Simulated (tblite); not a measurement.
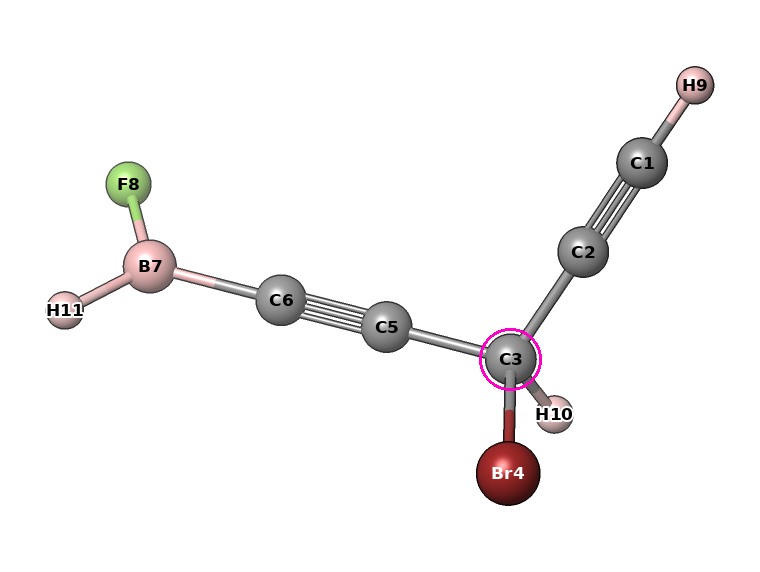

Distant atoms are faded towards the background colour. Circles mark the stereogenic atoms. The geometry was computed by an optimisation with GFN2-xTB. A GFN2-xTB frequency run at this geometry shows a minimum.

### Assign CIP descriptors.

C3: R (priorities Br4 > C5 > C2 > H10).

### Give a SMILES with the stereochemistry.

C#C[C@@H](Br)C#CBF

Time and hardware: the GFN2-xTB harmonic vibrations run behind this (11 atoms in its input) needed 0.51 s on one thread of Arm Neoverse N1, with a peak memory of 0.18 GiB. The host was shared, so the time is rough.
